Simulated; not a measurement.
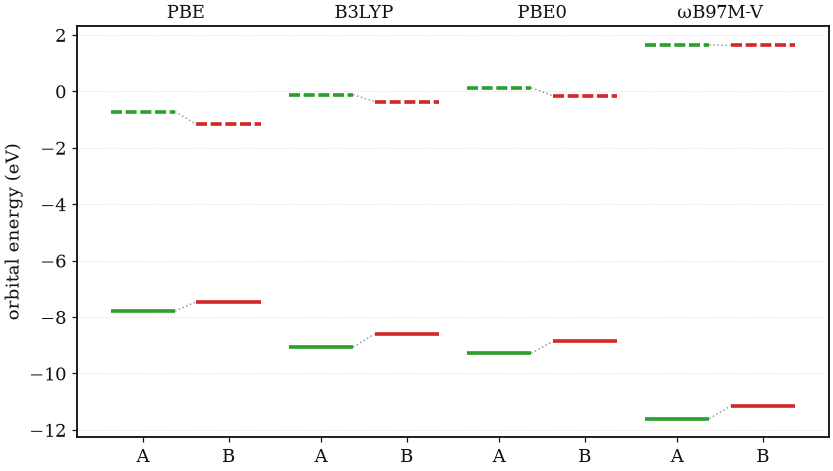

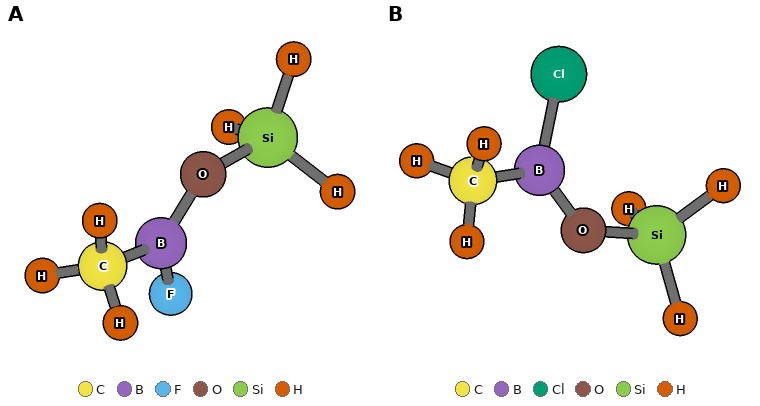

One change: A, CH₆BFOSi (SMILES CB(F)O[SiH3]), becomes B, CH₆BClOSi (SMILES CB(Cl)O[SiH3]). F on B is replaced by Cl. HOMO (solid) and LUMO (dashed) computed in def2-TZVPP at PBE0-D4/def2-TZVP geometries, both minima by their frequencies, gas phase. Empty levels above zero depend strongly on the basis.

> What does the change do to HOMO and LUMO?

PBE: the HOMO rises by 0.34 eV, the LUMO falls by 0.45 eV, and the separation goes from 7.07 to 6.28 eV. B3LYP: the HOMO rises by 0.46 eV, the LUMO falls by 0.25 eV, and the separation goes from 8.95 to 8.24 eV. PBE0: the HOMO rises by 0.42 eV, the LUMO falls by 0.28 eV, and the separation goes from 9.41 to 8.71 eV. ωB97M-V: the HOMO rises by 0.45 eV, the LUMO falls by 0.02 eV, and the separation goes from 13.25 to 12.78 eV.

> Do the functionals agree on the effect?

They agree on the direction for both levels; the HOMO shift lies between 0.34 and 0.46 eV and the LUMO shift between −0.45 and −0.02 eV, while the separations themselves differ by up to 6.5 eV between functionals.

Known limits of this run: one conformer of each flexible molecule.
